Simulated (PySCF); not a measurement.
# NMR shielding calculation, with input and output: Si2H6

System: Si2H6 (disilane), SMILES [SiH3][SiH3].
Method: GIAO PBE0/def2-TZVP NMR shielding, non-relativistic, gas phase (PySCF 2.14.0).

The geometry comes from this level: PBE0-D3(BJ)/def2-SVP. Figures and captions count atoms from 1; the log counts them from 0 in places.

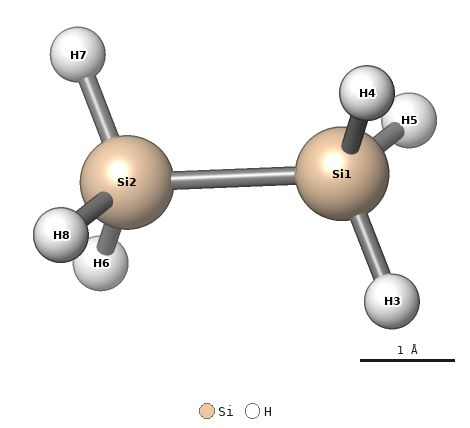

The input geometry (ball-and-stick view, seen at a tilt; atoms are numbered from 1 in the order of the input). Bond lengths as drawn: H–Si 1.50 Å and Si–Si 2.35 Å.

## The input
```
{"job": {"kind": "nmr", "xc": "PBE0", "basis": "def2-TZVP", "pop": true}, "charge": 0, "multiplicity": 1}
Si    -1.181745     0.159027    -0.055407
Si     1.148807    -0.096767     0.005437
H     -1.779713    -0.774389    -1.059183
H     -1.528339     1.562782    -0.437676
H     -1.773264    -0.133156     1.286490
H      1.511581    -1.497999     0.380315
H      1.742026     0.838758     1.010089
H      1.731195     0.207325    -1.338144
```

The first line tells a small driver script what to run in PySCF; the rest is the geometry in Å.

Hardware: 1 CPU thread, shared host.

Run as:
```bash
OMP_NUM_THREADS=1 python <driver script> task.json out
```

## What the program printed
```
coarse grid: 6968 points
cycle   1  E = -582.3362383941  dE = -3.380e-01  |g| = 1.271e-01  |ddm| = 1.857e+00
cycle   2  E = -582.3387946671  dE = -2.556e-03  |g| = 5.101e-02  |ddm| = 1.152e-01
cycle   3  E = -582.3390776096  dE = -2.829e-04  |g| = 1.095e-02  |ddm| = 3.435e-02
cycle   4  E = -582.3391086069  dE = -3.100e-05  |g| = 3.389e-03  |ddm| = 1.324e-02
cycle   5  E = -582.3391134076  dE = -4.801e-06  |g| = 1.685e-04  |ddm| = 4.146e-03
final grid: 56088 points
cycle   6  E = -582.3381535917  dE = -5.063e-06  |g| = 8.103e-04  |ddm| = 5.864e-03
cycle   7  E = -582.3381536497  dE = -5.800e-08  |g| = 5.281e-04  |ddm| = 9.598e-04
cycle   8  E = -582.3381536937  dE = -4.403e-08  |g| = 4.225e-05  |ddm| = 4.271e-04
cycle   9  E = -582.3381536943  dE = -6.005e-10  |g| = 2.140e-05  |ddm| = 6.158e-05
```

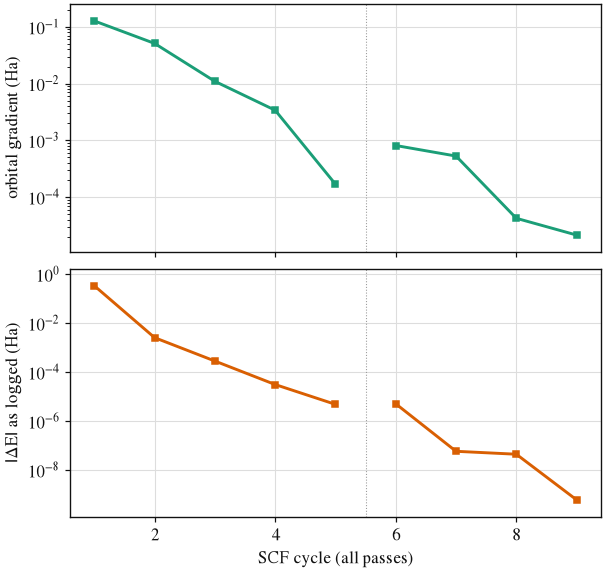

Convergence of the self-consistent field: orbital gradient and size of the energy change against the SCF cycle. The dotted line marks the change from a coarse to the final integration grid. The first 5 cycles use a coarse grid, the final grid takes over at cycle 6, and the field converges after 9 cycles in all.

```
converged SCF energy = -582.3381536943

GIAO shielding tensors (ppm)
atom      isotropic    diamagn.    paramagn.     s11        s22        s33       span
  0 Si     442.765     879.876    -437.110    441.398    442.280    444.617      3.219
  1 Si     442.769     879.889    -437.120    441.480    442.184    444.641      3.161
  2 H       27.629      28.721      -1.092     24.928     25.387     32.571      7.642
  3 H       27.628      28.714      -1.086     24.925     25.401     32.557      7.632
  4 H       27.631      28.734      -1.103     24.931     25.386     32.575      7.644
  5 H       27.632      28.752      -1.120     24.933     25.385     32.579      7.646
  6 H       27.629      28.739      -1.110     24.928     25.394     32.566      7.638
  7 H       27.627      28.727      -1.100     24.926     25.396     32.560      7.634
```

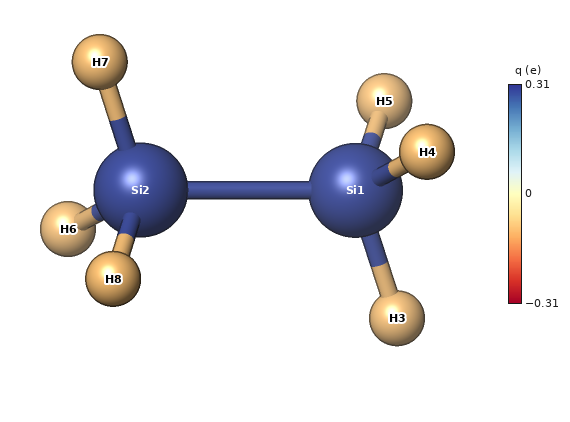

IAO charges, as the colour of each atom (ball-and-stick view, seen at a tilt; atoms are numbered from 1 in the order of the input). By element: Si +0.29 and H −0.10 e.

## Key numbers

```tsv
quantity	value
outcome	converged
total energy	−582.338154 hartree
HOMO	−8.37 eV
LUMO	0.28 eV
dipole moment	0.01 D
isotropic shielding, Si	442.8 ppm
isotropic shielding, H	27.6 ppm
wall time	8 s
peak memory	0.45 GiB
```

Hardware used: one thread of Arm Neoverse N1. The machine was shared with other jobs.
